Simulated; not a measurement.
## Molecular dynamics of SnH$_{3}$Cl (part 1 of 3)

System: SnH$_{3}$Cl.
Method: RKS r2SCANh-D4/def2-SVP.

It belongs to a series of runs on one base structure; here: dynamics from the highest image of the converged band. Figures and captions count atoms from 1; the log counts them from 0 in places.

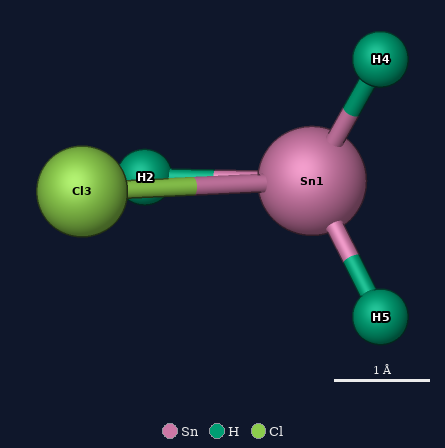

**Figure 1.** The structure as given in the input (ball-and-stick view, seen on its broad side; atoms are numbered from 1 in the order of the input). Sticks mark near contacts. Bond lengths as drawn: Cl–Sn 2.68 Å and H–Sn 1.73 to 1.81 Å.

Input file:
```yaml
crystal:
  periodic: [false, false, false]
  atoms:
    - { symbol: Sn, position_ang: [-0.346303, 0.0, 0.388949] }
    - { symbol: H, position_ang: [0.993007, 0.0, 1.604018] }
    - { symbol: Cl, position_ang: [2.32884, 0.0, 0.56556] }
    - { symbol: H, position_ang: [-0.591522, 1.361749, -0.645064] }
    - { symbol: H, position_ang: [-0.591522, -1.361749, -0.645064] }
basis:
  gaussian: { orbitals: def2-SVP }
hamiltonian:
  xc: r2scanh
  dispersion: d4
md:
  timestep: 0.5
  n_steps: 200
  ensemble: nve
  temperature: 300.0
  initial_velocities: maxwell_boltzmann
  seed: 11682
```

Launched with:
```bash
dft run input.yaml --threads 1 --pin off --max-ram 2048MiB --backend cpu --events-out ev --progress --plain --runs-dir out
```

What the program printed:
```
Engine: dft, aarch64-unknown-linux-gnu
Functional definition: r2SCANh
  parameter a = 0.1
  parameter k0 = 0.174
  parameter k1 = 0.065
  parameter a1 = 4.9479
  exchange = (1 - a)*r2scan_x(k0 = k0, k1 = k1, a1 = a1) + a*exact_x
  correlation = r2scan_c
708 factors; integrals over basis functions are off by at most 2.8e-4 eV
mean field evaluation 1: about -18397.9564 eV, gradient 1.2e1 eV
mean field evaluation 2: about -18396.9563 eV, gradient 2.1e1 eV
mean field evaluation 4: about -18398.4358 eV, gradient 8.7e-1 eV
mean field evaluation 8: about -18398.4349 eV, gradient 8.2e-3 eV
mean field -18398.43487478 eV, -676.1300107412 hartree, gradient 5.9e-5 eV, S^2 0.000000; 0 other end points of the search recorded, 0 dependent functions left out
the calculation of the forces begins
reference -18398.43488322 eV, -676.1300110512 hartree; 21, 21 occupied and 38, 38 virtual orbitals, 708 factors
md step     0: t =     0.00 fs  T =   300.0 K  F+E_penalty+E_count = -18398.45447578 eV  E_kin = 0.116334 eV  conserved = -18398.33814178 eV  (25 SCF iters)
these checks for a lower state are left out or cut short: starts, cluster_reference, orbital_swaps, neighbouring_geometries, increment
708 factors; integrals over basis functions are off by at most 2.8e-4 eV
mean field evaluation 16: about -18398.4379 eV, gradient 7.9e-4 eV
mean field -18398.43377840 eV, -676.1299704499 hartree, gradient 9.8e-6 eV, S^2 0.000000; 0 other end points of the search recorded, 0 dependent functions left out
the calculation of the forces begins
reference -18398.43378683 eV, -676.1299707596 hartree; 21, 21 occupied and 38, 38 virtual orbitals, 708 factors
md step     1: t =     0.50 fs  T =   297.2 K  F+E_penalty+E_count = -18398.45337800 eV  E_kin = 0.115242 eV  conserved = -18398.33813635 eV  (27 SCF iters)
[... from here on the SCF iterations and repeated set-up lines of each step are left out, up to the last step ...]
md step     2: t =     1.00 fs  T =   289.1 K  F+E_penalty+E_count = -18398.45024547 eV  E_kin = 0.112125 eV  conserved = -18398.33812015 eV  (28 SCF iters)
md step     3: t =     1.50 fs  T =   276.6 K  F+E_penalty+E_count = -18398.44533731 eV  E_kin = 0.107242 eV  conserved = -18398.33809536 eV  (28 SCF iters)
md step     4: t =     2.00 fs  T =   260.4 K  F+E_penalty+E_count = -18398.43905181 eV  E_kin = 0.100987 eV  conserved = -18398.33806446 eV  (28 SCF iters)
md step     5: t =     2.50 fs  T =   242.0 K  F+E_penalty+E_count = -18398.43188545 eV  E_kin = 0.093855 eV  conserved = -18398.33803042 eV  (27 SCF iters)
md step     6: t =     3.00 fs  T =   222.8 K  F+E_penalty+E_count = -18398.42438413 eV  E_kin = 0.086388 eV  conserved = -18398.33799653 eV  (28 SCF iters)
md step     7: t =     3.50 fs  T =   204.0 K  F+E_penalty+E_count = -18398.41709119 eV  E_kin = 0.079125 eV  conserved = -18398.33796594 eV  (22 SCF iters)
md step     8: t =     4.00 fs  T =   187.1 K  F+E_penalty+E_count = -18398.41049660 eV  E_kin = 0.072555 eV  conserved = -18398.33794150 eV  (22 SCF iters)
md step     9: t =     4.50 fs  T =   172.9 K  F+E_penalty+E_count = -18398.40499172 eV  E_kin = 0.067066 eV  conserved = -18398.33792544 eV  (23 SCF iters)
md step    10: t =     5.00 fs  T =   162.2 K  F+E_penalty+E_count = -18398.40083379 eV  E_kin = 0.062915 eV  conserved = -18398.33791914 eV  (23 SCF iters)
md step    11: t =     5.50 fs  T =   155.2 K  F+E_penalty+E_count = -18398.39812374 eV  E_kin = 0.060201 eV  conserved = -18398.33792305 eV  (23 SCF iters)
md step    12: t =     6.00 fs  T =   151.8 K  F+E_penalty+E_count = -18398.39679994 eV  E_kin = 0.058863 eV  conserved = -18398.33793647 eV  (23 SCF iters)
md step    13: t =     6.50 fs  T =   151.4 K  F+E_penalty+E_count = -18398.39664912 eV  E_kin = 0.058691 eV  conserved = -18398.33795773 eV  (23 SCF iters)
md step    14: t =     7.00 fs  T =   153.0 K  F+E_penalty+E_count = -18398.39733355 eV  E_kin = 0.059349 eV  conserved = -18398.33798423 eV  (23 SCF iters)
md step    15: t =     7.50 fs  T =   155.8 K  F+E_penalty+E_count = -18398.39843235 eV  E_kin = 0.060420 eV  conserved = -18398.33801276 eV  (29 SCF iters)
md step    16: t =     8.00 fs  T =   158.5 K  F+E_penalty+E_count = -18398.39949274 eV  E_kin = 0.061453 eV  conserved = -18398.33803978 eV  (29 SCF iters)
md step    17: t =     8.50 fs  T =   159.9 K  F+E_penalty+E_count = -18398.40008624 eV  E_kin = 0.062025 eV  conserved = -18398.33806170 eV  (29 SCF iters)
md step    18: t =     9.00 fs  T =   159.3 K  F+E_penalty+E_count = -18398.39986460 eV  E_kin = 0.061789 eV  conserved = -18398.33807563 eV  (29 SCF iters)
md step    19: t =     9.50 fs  T =   156.1 K  F+E_penalty+E_count = -18398.39860820 eV  E_kin = 0.060529 eV  conserved = -18398.33807932 eV  (24 SCF iters)
md step    20: t =    10.00 fs  T =   150.1 K  F+E_penalty+E_count = -18398.39626194 eV  E_kin = 0.058191 eV  conserved = -18398.33807129 eV  (29 SCF iters)
md step    21: t =    10.50 fs  T =   141.6 K  F+E_penalty+E_count = -18398.39295425 eV  E_kin = 0.054902 eV  conserved = -18398.33805217 eV  (29 SCF iters)
md step    22: t =    11.00 fs  T =   131.4 K  F+E_penalty+E_count = -18398.38899138 eV  E_kin = 0.050968 eV  conserved = -18398.33802322 eV  (29 SCF iters)
md step    23: t =    11.50 fs  T =   120.8 K  F+E_penalty+E_count = -18398.38483076 eV  E_kin = 0.046843 eV  conserved = -18398.33798786 eV  (29 SCF iters)
md step    24: t =    12.00 fs  T =   111.1 K  F+E_penalty+E_count = -18398.38102957 eV  E_kin = 0.043079 eV  conserved = -18398.33795036 eV  (28 SCF iters)
md step    25: t =    12.50 fs  T =   103.8 K  F+E_penalty+E_count = -18398.37817780 eV  E_kin = 0.040262 eV  conserved = -18398.33791546 eV  (28 SCF iters)
md step    26: t =    13.00 fs  T =   100.4 K  F+E_penalty+E_count = -18398.37682397 eV  E_kin = 0.038936 eV  conserved = -18398.33788759 eV  (28 SCF iters)
md step    27: t =    13.50 fs  T =   102.0 K  F+E_penalty+E_count = -18398.37740584 eV  E_kin = 0.039536 eV  conserved = -18398.33787010 eV  (22 SCF iters)
md step    28: t =    14.00 fs  T =   109.2 K  F+E_penalty+E_count = -18398.38019834 eV  E_kin = 0.042333 eV  conserved = -18398.33786487 eV  (23 SCF iters)
md step    29: t =    14.50 fs  T =   122.3 K  F+E_penalty+E_count = -18398.38528655 eV  E_kin = 0.047415 eV  conserved = -18398.33787109 eV  (28 SCF iters)
md step    30: t =    15.00 fs  T =   141.0 K  F+E_penalty+E_count = -18398.39257151 eV  E_kin = 0.054684 eV  conserved = -18398.33788731 eV  (28 SCF iters)
md step    31: t =    15.50 fs  T =   164.8 K  F+E_penalty+E_count = -18398.40179937 eV  E_kin = 0.063889 eV  conserved = -18398.33791024 eV  (28 SCF iters)
md step    32: t =    16.00 fs  T =   192.6 K  F+E_penalty+E_count = -18398.41261133 eV  E_kin = 0.074675 eV  conserved = -18398.33793640 eV  (28 SCF iters)
md step    33: t =    16.50 fs  T =   223.4 K  F+E_penalty+E_count = -18398.42459831 eV  E_kin = 0.086635 eV  conserved = -18398.33796307 eV  (28 SCF iters)
md step    34: t =    17.00 fs  T =   256.2 K  F+E_penalty+E_count = -18398.43734709 eV  E_kin = 0.099358 eV  conserved = -18398.33798882 eV  (27 SCF iters)
md step    35: t =    17.50 fs  T =   290.0 K  F+E_penalty+E_count = -18398.45046712 eV  E_kin = 0.112453 eV  conserved = -18398.33801442 eV  (28 SCF iters)
md step    36: t =    18.00 fs  T =   323.8 K  F+E_penalty+E_count = -18398.46358780 eV  E_kin = 0.125545 eV  conserved = -18398.33804248 eV  (28 SCF iters)
md step    37: t =    18.50 fs  T =   356.5 K  F+E_penalty+E_count = -18398.47632546 eV  E_kin = 0.138247 eV  conserved = -18398.33807816 eV  (25 SCF iters)
md step    38: t =    19.00 fs  T =   387.1 K  F+E_penalty+E_count = -18398.48821852 eV  E_kin = 0.150091 eV  conserved = -18398.33812779 eV  (28 SCF iters)
md step    39: t =    19.50 fs  T =   413.7 K  F+E_penalty+E_count = -18398.49864244 eV  E_kin = 0.160444 eV  conserved = -18398.33819862 eV  (28 SCF iters)
md step    40: t =    20.00 fs  T =   434.3 K  F+E_penalty+E_count = -18398.50672392 eV  E_kin = 0.168429 eV  conserved = -18398.33829464 eV  (28 SCF iters)
md step    41: t =    20.50 fs  T =   445.8 K  F+E_penalty+E_count = -18398.51130155 eV  E_kin = 0.172889 eV  conserved = -18398.33841297 eV  (28 SCF iters)
md step    42: t =    21.00 fs  T =   444.7 K  F+E_penalty+E_count = -18398.51099426 eV  E_kin = 0.172457 eV  conserved = -18398.33853765 eV  (28 SCF iters)
md step    43: t =    21.50 fs  T =   427.7 K  F+E_penalty+E_count = -18398.50447065 eV  E_kin = 0.165839 eV  conserved = -18398.33863188 eV  (28 SCF iters)
md step    44: t =    22.00 fs  T =   392.9 K  F+E_penalty+E_count = -18398.49100249 eV  E_kin = 0.152362 eV  conserved = -18398.33864057 eV  (28 SCF iters)
md step    45: t =    22.50 fs  T =   342.3 K  F+E_penalty+E_count = -18398.47125907 eV  E_kin = 0.132754 eV  conserved = -18398.33850513 eV  (28 SCF iters)
md step    46: t =    23.00 fs  T =   283.4 K  F+E_penalty+E_count = -18398.44809434 eV  E_kin = 0.109893 eV  conserved = -18398.33820145 eV  (28 SCF iters)
md step    47: t =    23.50 fs  T =   229.5 K  F+E_penalty+E_count = -18398.42677384 eV  E_kin = 0.088988 eV  conserved = -18398.33778547 eV  (28 SCF iters)
md step    48: t =    24.00 fs  T =   197.5 K  F+E_penalty+E_count = -18398.41401214 eV  E_kin = 0.076606 eV  conserved = -18398.33740622 eV  (28 SCF iters)
md step    49: t =    24.50 fs  T =   202.3 K  F+E_penalty+E_count = -18398.41570298 eV  E_kin = 0.078455 eV  conserved = -18398.33724761 eV  (27 SCF iters)
md step    50: t =    25.00 fs  T =   249.6 K  F+E_penalty+E_count = -18398.43422582 eV  E_kin = 0.096809 eV  conserved = -18398.33741685 eV  (27 SCF iters)
md step    51: t =    25.50 fs  T =   332.8 K  F+E_penalty+E_count = -18398.46692513 eV  E_kin = 0.129060 eV  conserved = -18398.33786495 eV  (28 SCF iters)
md step    52: t =    26.00 fs  T =   434.4 K  F+E_penalty+E_count = -18398.50686712 eV  E_kin = 0.168452 eV  conserved = -18398.33841463 eV  (28 SCF iters)
md step    53: t =    26.50 fs  T =   532.8 K  F+E_penalty+E_count = -18398.54546584 eV  E_kin = 0.206594 eV  conserved = -18398.33887137 eV  (28 SCF iters)
md step    54: t =    27.00 fs  T =   609.3 K  F+E_penalty+E_count = -18398.57540883 eV  E_kin = 0.236289 eV  conserved = -18398.33912020 eV  (28 SCF iters)
md step    55: t =    27.50 fs  T =   653.3 K  F+E_penalty+E_count = -18398.59247171 eV  E_kin = 0.253326 eV  conserved = -18398.33914551 eV  (24 SCF iters)
md step    56: t =    28.00 fs  T =   662.4 K  F+E_penalty+E_count = -18398.59585182 eV  E_kin = 0.256851 eV  conserved = -18398.33900109 eV  (27 SCF iters)
md step    57: t =    28.50 fs  T =   641.3 K  F+E_penalty+E_count = -18398.58745206 eV  E_kin = 0.248693 eV  conserved = -18398.33875892 eV  (27 SCF iters)
md step    58: t =    29.00 fs  T =   599.1 K  F+E_penalty+E_count = -18398.57081307 eV  E_kin = 0.232332 eV  conserved = -18398.33848099 eV  (28 SCF iters)
md step    59: t =    29.50 fs  T =   546.6 K  F+E_penalty+E_count = -18398.55015932 eV  E_kin = 0.211951 eV  conserved = -18398.33820814 eV  (27 SCF iters)
md step    60: t =    30.00 fs  T =   494.5 K  F+E_penalty+E_count = -18398.52973600 eV  E_kin = 0.191773 eV  conserved = -18398.33796266 eV  (28 SCF iters)
md step    61: t =    30.50 fs  T =   453.0 K  F+E_penalty+E_count = -18398.51342294 eV  E_kin = 0.175668 eV  conserved = -18398.33775529 eV  (27 SCF iters)
md step    62: t =    31.00 fs  T =   430.5 K  F+E_penalty+E_count = -18398.50452762 eV  E_kin = 0.166935 eV  conserved = -18398.33759249 eV  (27 SCF iters)
md step    63: t =    31.50 fs  T =   433.7 K  F+E_penalty+E_count = -18398.50564906 eV  E_kin = 0.168166 eV  conserved = -18398.33748355 eV  (27 SCF iters)
md step    64: t =    32.00 fs  T =   467.0 K  F+E_penalty+E_count = -18398.51851832 eV  E_kin = 0.181074 eV  conserved = -18398.33744439 eV  (27 SCF iters)
md step    65: t =    32.50 fs  T =   531.9 K  F+E_penalty+E_count = -18398.54374941 eV  E_kin = 0.206249 eV  conserved = -18398.33750033 eV  (27 SCF iters)
md step    66: t =    33.00 fs  T =   626.1 K  F+E_penalty+E_count = -18398.58046272 eV  E_kin = 0.242776 eV  conserved = -18398.33768658 eV  (25 SCF iters)
md step    67: t =    33.50 fs  T =   742.1 K  F+E_penalty+E_count = -18398.62579984 eV  E_kin = 0.287761 eV  conserved = -18398.33803867 eV  (25 SCF iters)
md step    68: t =    34.00 fs  T =   866.2 K  F+E_penalty+E_count = -18398.67447944 eV  E_kin = 0.335911 eV  conserved = -18398.33856856 eV  (25 SCF iters)
md step    69: t =    34.50 fs  T =   978.7 K  F+E_penalty+E_count = -18398.71875402 eV  E_kin = 0.379528 eV  conserved = -18398.33922590 eV  (25 SCF iters)
md step    70: t =    35.00 fs  T =  1056.0 K  F+E_penalty+E_count = -18398.74934576 eV  E_kin = 0.409495 eV  conserved = -18398.33985119 eV  (24 SCF iters, 3 dispersion substeps)
md step    71: t =    35.50 fs  T =  1077.5 K  F+E_penalty+E_count = -18398.75799093 eV  E_kin = 0.417829 eV  conserved = -18398.34016221 eV  (26 SCF iters, 3 dispersion substeps)
md step    72: t =    36.00 fs  T =  1036.1 K  F+E_penalty+E_count = -18398.74164561 eV  E_kin = 0.401796 eV  conserved = -18398.33984960 eV  (25 SCF iters, 3 dispersion substeps)
md step    73: t =    36.50 fs  T =   949.0 K  F+E_penalty+E_count = -18398.70681946 eV  E_kin = 0.368008 eV  conserved = -18398.33881183 eV  (26 SCF iters, 3 dispersion substeps)
md step    74: t =    37.00 fs  T =   858.9 K  F+E_penalty+E_count = -18398.67049967 eV  E_kin = 0.333070 eV  conserved = -18398.33743004 eV  (22 SCF iters, 3 dispersion substeps)
md step    75: t =    37.50 fs  T =   818.8 K  F+E_penalty+E_count = -18398.65402657 eV  E_kin = 0.317512 eV  conserved = -18398.33651457 eV  (26 SCF iters, 3 dispersion substeps)
md step    76: t =    38.00 fs  T =   862.5 K  F+E_penalty+E_count = -18398.67117411 eV  E_kin = 0.334454 eV  conserved = -18398.33672042 eV  (26 SCF iters, 3 dispersion substeps)
md step    77: t =    38.50 fs  T =   982.2 K  F+E_penalty+E_count = -18398.71882694 eV  E_kin = 0.380892 eV  conserved = -18398.33793497 eV  (27 SCF iters, 3 dispersion substeps)
md step    78: t =    39.00 fs  T =  1132.7 K  F+E_penalty+E_count = -18398.77863444 eV  E_kin = 0.439250 eV  conserved = -18398.33938486 eV  (27 SCF iters, 3 dispersion substeps)
md step    79: t =    39.50 fs  T =  1258.1 K  F+E_penalty+E_count = -18398.82817804 eV  E_kin = 0.487858 eV  conserved = -18398.34032025 eV  (27 SCF iters, 3 dispersion substeps)
md step    80: t =    40.00 fs  T =  1319.5 K  F+E_penalty+E_count = -18398.85217929 eV  E_kin = 0.511694 eV  conserved = -18398.34048506 eV  (27 SCF iters, 3 dispersion substeps)
md step    81: t =    40.50 fs  T =  1306.9 K  F+E_penalty+E_count = -18398.84683743 eV  E_kin = 0.506784 eV  conserved = -18398.34005357 eV  (27 SCF iters, 3 dispersion substeps)
md step    82: t =    41.00 fs  T =  1233.6 K  F+E_penalty+E_count = -18398.81772474 eV  E_kin = 0.478383 eV  conserved = -18398.33934130 eV  (27 SCF iters, 3 dispersion substeps)
md step    83: t =    41.50 fs  T =  1125.9 K  F+E_penalty+E_count = -18398.77521871 eV  E_kin = 0.436613 eV  conserved = -18398.33860577 eV  (26 SCF iters, 3 dispersion substeps)
md step    84: t =    42.00 fs  T =  1012.2 K  F+E_penalty+E_count = -18398.73051742 eV  E_kin = 0.392527 eV  conserved = -18398.33799063 eV  (27 SCF iters, 3 dispersion substeps)
md step    85: t =    42.50 fs  T =   917.3 K  F+E_penalty+E_count = -18398.69324861 eV  E_kin = 0.355696 eV  conserved = -18398.33755254 eV  (26 SCF iters, 3 dispersion substeps)
md step    86: t =    43.00 fs  T =   859.0 K  F+E_penalty+E_count = -18398.67041383 eV  E_kin = 0.333114 eV  conserved = -18398.33730020 eV  (26 SCF iters, 3 dispersion substeps)
md step    87: t =    43.50 fs  T =   848.1 K  F+E_penalty+E_count = -18398.66610268 eV  E_kin = 0.328874 eV  conserved = -18398.33722828 eV  (25 SCF iters, 3 dispersion substeps)
md step    88: t =    44.00 fs  T =   887.5 K  F+E_penalty+E_count = -18398.68149645 eV  E_kin = 0.344164 eV  conserved = -18398.33733252 eV  (25 SCF iters, 3 dispersion substeps)
md step    89: t =    44.50 fs  T =   972.9 K  F+E_penalty+E_count = -18398.71490579 eV  E_kin = 0.377290 eV  conserved = -18398.33761555 eV  (26 SCF iters, 3 dispersion substeps)
md step    90: t =    45.00 fs  T =  1092.6 K  F+E_penalty+E_count = -18398.76176042 eV  E_kin = 0.423681 eV  conserved = -18398.33807987 eV  (26 SCF iters, 3 dispersion substeps)
md step    91: t =    45.50 fs  T =  1227.4 K  F+E_penalty+E_count = -18398.81465585 eV  E_kin = 0.475947 eV  conserved = -18398.33870889 eV  (23 SCF iters, 3 dispersion substeps)
md step    92: t =    46.00 fs  T =  1352.1 K  F+E_penalty+E_count = -18398.86375295 eV  E_kin = 0.524320 eV  conserved = -18398.33943288 eV  (27 SCF iters, 3 dispersion substeps)
md step    93: t =    46.50 fs  T =  1438.8 K  F+E_penalty+E_count = -18398.89803378 eV  E_kin = 0.557946 eV  conserved = -18398.34008763 eV  (27 SCF iters, 3 dispersion substeps)
md step    94: t =    47.00 fs  T =  1463.6 K  F+E_penalty+E_count = -18398.90796172 eV  E_kin = 0.567560 eV  conserved = -18398.34040200 eV  (28 SCF iters, 3 dispersion substeps)
md step    95: t =    47.50 fs  T =  1417.1 K  F+E_penalty+E_count = -18398.88961594 eV  E_kin = 0.549539 eV  conserved = -18398.34007671 eV  (25 SCF iters, 3 dispersion substeps)
md step    96: t =    48.00 fs  T =  1315.0 K  F+E_penalty+E_count = -18398.84893293 eV  E_kin = 0.509921 eV  conserved = -18398.33901209 eV  (26 SCF iters, 3 dispersion substeps)
md step    97: t =    48.50 fs  T =  1199.4 K  F+E_penalty+E_count = -18398.80267832 eV  E_kin = 0.465100 eV  conserved = -18398.33757850 eV  (25 SCF iters, 3 dispersion substeps)
md step    98: t =    49.00 fs  T =  1124.4 K  F+E_penalty+E_count = -18398.77257325 eV  E_kin = 0.436003 eV  conserved = -18398.33656999 eV  (24 SCF iters, 3 dispersion substeps)
md step    99: t =    49.50 fs  T =  1126.8 K  F+E_penalty+E_count = -18398.77361659 eV  E_kin = 0.436963 eV  conserved = -18398.33665354 eV  (25 SCF iters, 3 dispersion substeps)
md step   100: t =    50.00 fs  T =  1203.8 K  F+E_penalty+E_count = -18398.80458062 eV  E_kin = 0.466824 eV  conserved = -18398.33775654 eV  (25 SCF iters, 3 dispersion substeps)
md step   101: t =    50.50 fs  T =  1314.9 K  F+E_penalty+E_count = -18398.84902607 eV  E_kin = 0.509886 eV  conserved = -18398.33914044 eV  (26 SCF iters, 3 dispersion substeps)
md step   102: t =    51.00 fs  T =  1407.5 K  F+E_penalty+E_count = -18398.88585434 eV  E_kin = 0.545793 eV  conserved = -18398.34006119 eV  (26 SCF iters, 3 dispersion substeps)
md step   103: t =    51.50 fs  T =  1444.3 K  F+E_penalty+E_count = -18398.90032394 eV  E_kin = 0.560078 eV  conserved = -18398.34024547 eV  (26 SCF iters, 3 dispersion substeps)
md step   104: t =    52.00 fs  T =  1415.0 K  F+E_penalty+E_count = -18398.88856305 eV  E_kin = 0.548712 eV  conserved = -18398.33985113 eV  (25 SCF iters, 3 dispersion substeps)
md step   105: t =    52.50 fs  T =  1332.0 K  F+E_penalty+E_count = -18398.85570606 eV  E_kin = 0.516522 eV  conserved = -18398.33918420 eV  (24 SCF iters, 3 dispersion substeps)
md step   106: t =    53.00 fs  T =  1219.7 K  F+E_penalty+E_count = -18398.81148969 eV  E_kin = 0.472992 eV  conserved = -18398.33849804 eV  (25 SCF iters, 3 dispersion substeps)
md step   107: t =    53.50 fs  T =  1104.8 K  F+E_penalty+E_count = -18398.76635539 eV  E_kin = 0.428421 eV  conserved = -18398.33793482 eV  (25 SCF iters, 3 dispersion substeps)
md step   108: t =    54.00 fs  T =  1009.8 K  F+E_penalty+E_count = -18398.72911397 eV  E_kin = 0.391567 eV  conserved = -18398.33754665 eV  (25 SCF iters, 3 dispersion substeps)
```

Run time: the r2SCANh-D4/def2-SVP dynamics run behind this (5 atoms in its input) needed 10 min (wall time) on one thread of Arm Neoverse V2, with a peak memory of 0.13 GiB. The host was shared, so the time is rough. The program was a development build.
